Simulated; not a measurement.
Consider Cd3SnO.

Input

```
crystal:
  lattice:
    - [5.5989747545, 0.0, 0.0]
    - [0.0, 3.4208761664, 0.0]
    - [-0.0410545834, 0.0, 5.6521318823]
  atoms:
    - { symbol: Cd, position: [0.0653449601, 0.0, 0.4729554612] }
    - { symbol: Cd, position: [0.8632969996, 0.5, 0.9286062347] }
    - { symbol: Cd, position: [0.4302688591, 0.0, 0.9268495965] }
    - { symbol: Sn, position: [0.5685731665, 0.5, 0.4660360476] }
    - { symbol: O, position: [0.0725159849, 0.0, 0.07545266] }
basis:
  ecutwfc: 420
kpoints:
  mp_grid: { grid: [6, 10, 6] }
hamiltonian:
  xc: pbe
scf:
  occupations: { method: gaussian, width: 0.1 }
output:
  forces: true
  stress: true
  eigenvalues: true
  write_density: true
  write_potential: true
  elf: true
  volumetric_format: npy
relax:
  adjacent_minimum: "off"
  f_tol: 0.01
  max_steps: 80
  cell: { stress_tol: 0.05 }
```

Command:

```sh
dft run input.yaml --threads 1 --pin off --max-ram 2560MiB --backend cpu --events-out ev --progress --plain --runs-dir out
```

Below, planes, directions and counts refer to the conventional cell (a = 3.32 Å, b = 8.02 Å, c = 8.16 Å, α = 90.01°, β = 90.00°, γ = 90.00°).

The fields are those of the relaxed geometry.

Space group Amm2; a cell that goes back to a database of computed crystals (as listed there, or changed since), not necessarily the ambient phase; a generated structure, not necessarily the stable one.

These are results of an electronic-structure code, DFT PBE, scalar-relativistic, plane waves, PAW, not measurements.

> Predict the valence pseudo-density and electron localisation function between the atoms.

Cd–O (2.23 Å): the density is about 0.47 e/Å³ at the midpoint; the ELF peaks at about 0.85 in the valence shell of O, 0.6 Å from its nucleus, and drops to about 0.10 between the two atoms; no shared electron pair shows on this line.
Cd–Sn (3.13 Å): ρ at the midpoint is about 0.17 e/Å³; the ELF is about 0.30 at the midpoint: no shared electron pair shows on this line.

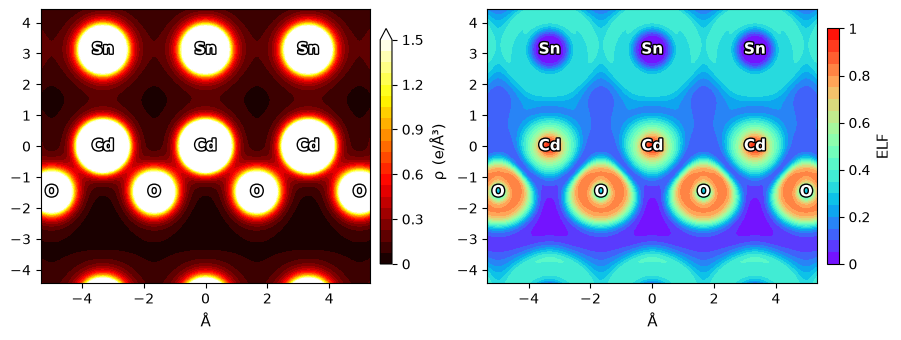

Computed valence pseudo-density and electron localisation function on the (010) plane of the conventional cell, in this order. 

The density is the valence pseudo-density of a PAW calculation; it isn't the true density close to the nuclei.

The PBE cell relaxation behind this (5 atoms in its input) took 11 min of wall time on one thread of Intel Xeon Platinum 8259CL (Skylake/Cascade Lake), with a peak memory of 0.82 GiB. The host was shared, so the time is rough. The program was a development build.
